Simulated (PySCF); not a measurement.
C₇H₈N (SMILES C/N=C/[C]1C=CC=C1) (doublet)

```xyz
16

C     3.0212   -0.0886   -0.7995
N     1.7151   -0.4263   -0.3696
C     0.8016    0.4681   -0.3216
C    -0.5115    0.1622    0.1027
C    -1.6020    1.0800    0.1903
C    -2.6881    0.3946    0.6392
C    -2.3027   -0.9980    0.8465
C    -0.9969   -1.1320    0.5242
H     3.2750   -0.7248   -1.6509
H     3.7194   -0.3409    0.0026
H     3.1445    0.9685   -1.0777
H     0.9989    1.5131   -0.6098
H    -1.5497    2.1229   -0.0605
H    -3.6726    0.7854    0.8211
H    -2.9724   -1.7621    1.1953
H    -0.3875   -2.0132    0.5562
```

Geometry: GFN2-xTB.

Computed with PySCF 2.14.0, density-fitted response routines, UKS B3LYP, pcH-1 on C H N, non-relativistic, mean-field spin-orbit, GIAO.

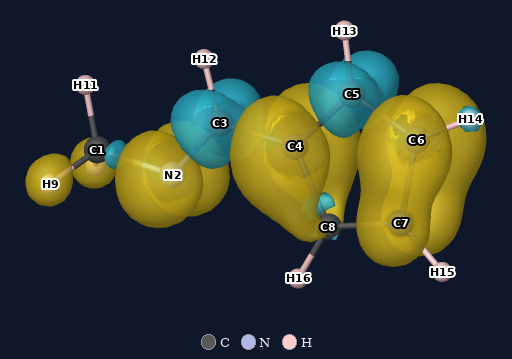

Figure 1. Isosurfaces of the spin density at +0.015 (yellow) and −0.015 e/Å³ (cyan), seen at a tilt.

Describe the spin distribution.

Answer. The unpaired spin (1 electron) lies mostly on C4 (about 0.3), C6 (about 0.3), N2 (about 0.2) and C7 (about 0.1), in electrons by Hirshfeld's partition.

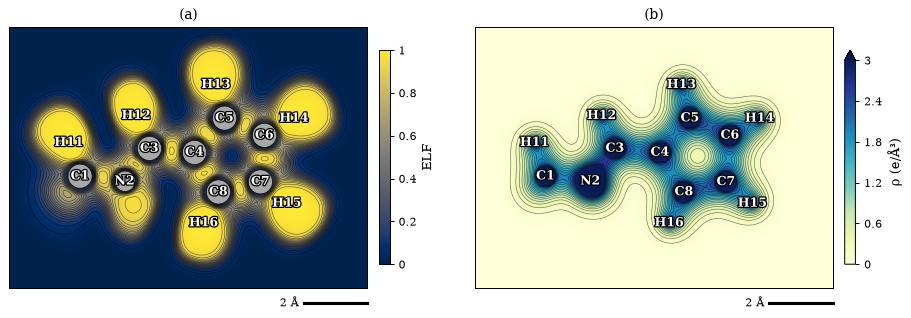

Figure 2. (a) ELF; (b) electron density on the plane of atoms C4, C3 and H12. Grey discs cover the atomic cores in the ELF map.

Read the bonding off the picture.

Answer.
- The plane passes through C, N and H nuclei.
- C–N (1.28 Å): the density is about 2.7 e/Å³ at the midpoint; the ELF peaks at about 0.90 between the atoms (localised, covalent bonding).
- C–C (1.35 Å): ρ at the midpoint is about 2.2 e/Å³; the ELF peaks at about 0.95 between the atoms; localised, covalent bonding.
- C–H (1.07 Å): the density is about 2.1 e/Å³ at the midpoint; the ELF climbs to about 1 towards the hydrogen, as it does in any bond to H (a covalent bond by its length).
- C–C (1.41 Å): ρ at the midpoint is about 2 e/Å³; the ELF peaks at about 0.95 between the atoms; localised, covalent bonding.
- C–N (1.42 Å): ρ at the midpoint is about 2.1 e/Å³; the ELF peaks at about 0.95 between the atoms, as expected for a covalent bond.
- The ELF also peaks beside N2, away from the bonds: non-bonding electrons, paired or unpaired.

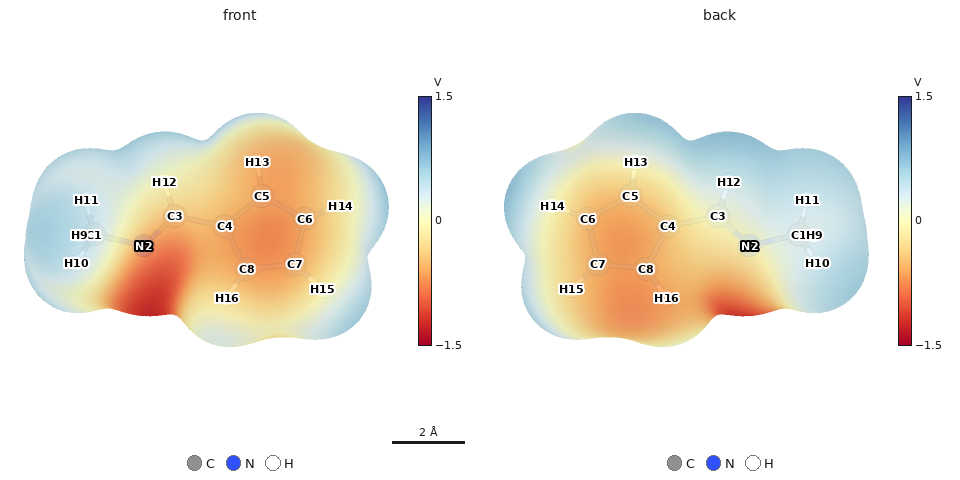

Figure 3. The electrostatic potential painted on the density surface at 0.001 e/bohr³, seen from the front and from behind; the colour scale runs from red (negative) to blue (positive).

Which sites attract a positive test charge, and which a negative one?

Answer. A positive charge is drawn to the negative regions and a negative charge to the positive ones. The most negative region (about −1.2 V) lies over N2, the most positive (about +0.7 V) over H12, H13 and H14. N2 is a likely acceptor of a hydrogen bond.

The PySCF run behind this (16 atoms in its input) needed 84 s (wall time) on one thread of Intel Xeon Platinum 8259CL, with a peak memory of 1 GiB. The host was shared, so the time is rough.
